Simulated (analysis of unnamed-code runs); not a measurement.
# Configuration-coordinate diagram: C_Si–V_C in SiC

A pair of C on a Si site and a C vacancy (C_Si–V_C) in SiC (F4̄3m), charge +1, in a supercell of 216 atoms. The excited state was held by fixing the occupations (ΔSCF, PBE). Points are runs on the straight line between the two relaxed structures, lines harmonic fits. The two panels have one scale, with a break between them.

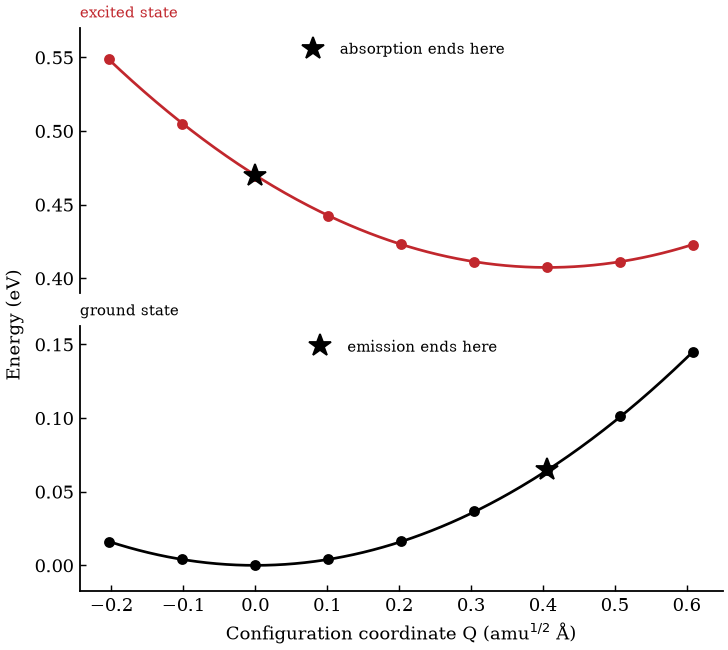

The two minima lie 0.41 amu¹ᐟ² Å apart, and the upper one is 0.41 eV higher. Absorption, straight up from the ground state's minimum, takes 0.47 eV and emission gives back 0.34 eV, so the Stokes shift is 0.13 eV. The zero-phonon line between the minima is at 0.41 eV. The curvatures amount to vibrations of 57 meV below and 56 meV above; with the relaxation energies of 0.06 and 0.06 eV this gives Huang–Rhys factors of 1.1 and 1.1. One effective coordinate stands for all vibrations here.

Unless a measurement is named, the values are calculated.

Measured cost of this study's runs, whether or not they are used above, on shared hosts:

| run | level | formula | atoms | charge | k-mesh | cutoff | hardware | runs | wall time |
| --- | --- | --- | --- | --- | --- | --- | --- | --- | --- |
| cell relaxation | PBE | SiC | 2 | 0 | 11×11×11 | 420 eV | 1 × NVIDIA GB300 Max-Q (shared by up to 2 runs) with 12 threads of Arm Neoverse V2 | 1 | 2.2 s |
| DFPT phonons | PBE | SiC | 2 | 0 | 9×9×9 | 420 eV | 1 × NVIDIA GB300 Max-Q (shared by up to 2 runs) with 12 threads of Arm Neoverse V2 | 1 | 6 s |
| SCF | PBE | SiC | 2 | 0 | 11×11×11 | 420 eV | 1 × NVIDIA GB300 Max-Q (shared by up to 2 runs) with 12 threads of Arm Neoverse V2 | 1 | 0.79 s |
| SCF | PBE | SiC | 216 | 0 | 1×1×1 | 420 eV | 1 × NVIDIA GB300 Max-Q (shared by up to 2 runs) with 12 threads of Arm Neoverse V2 | 1 | 2.3 s |
| relaxation of atoms | PBE, spin-polarised | Si107C108 | 215 | +1 | 1×1×1 | 420 eV | 1 × NVIDIA GB300 Max-Q (shared by up to 2 runs) with 12 threads of Arm Neoverse V2 | 1 | 25 s |
| write-host-input (post-processing) | PBE | SiC | 2 | 0 | – | – | 12 threads of Arm Neoverse V2 | 2 | 0.27 to 0.32 s each |
| SCF | PBE | SiC | 8 | 0 | 3×3×3 | 420 eV | 1 × NVIDIA GB300 Max-Q (shared by up to 2 runs) with 12 threads of Arm Neoverse V2 | 1 | 0.93 s |
| SCF and fields at the nuclei, from a saved state | PBE, spin-polarised | Si107C108 | 215 | +1 | 1×1×1 | 420 eV | 1 × NVIDIA GB300 Max-Q (shared by up to 2 runs) with 12 threads of Arm Neoverse V2 | 1 | 14 s |
| SCF, from a saved state | PBE | Si107C108 | 215 | 0 | 1×1×1 | 420 eV | 1 × NVIDIA GB300 Max-Q (shared by up to 2 runs) with 12 threads of Arm Neoverse V2 | 1 | 2.9 s |
| SCF and bands | PBE | SiC | 8 | 0 | 3×3×3 | 420 eV | 1 × NVIDIA GB300 Max-Q (shared by up to 2 runs) with 12 threads of Arm Neoverse V2 | 1 | 1.8 s |
| place-levels (post-processing) | PBE | Si107C108 | 215 | 0 | – | – | 12 threads of Arm Neoverse V2 | 1 | 0.33 s |
| SCF, from a saved state | PBE, spin-polarised | Si107C108 | 215 | +1 | 1×1×1 | 420 eV | 1 × NVIDIA GB300 Max-Q (shared by up to 2 runs) with 12 threads of Arm Neoverse V2 | 20 | 2.7 to 5.9 s each |
| relaxation of atoms, from a saved state | PBE, spin-polarised | Si107C108 | 215 | +1 | 1×1×1 | 420 eV | 1 × NVIDIA GB300 Max-Q (shared by up to 2 runs) with 12 threads of Arm Neoverse V2 | 1 | 15 s |

Each time is that of one step. Some steps read the files of earlier runs, which need not all be listed here.
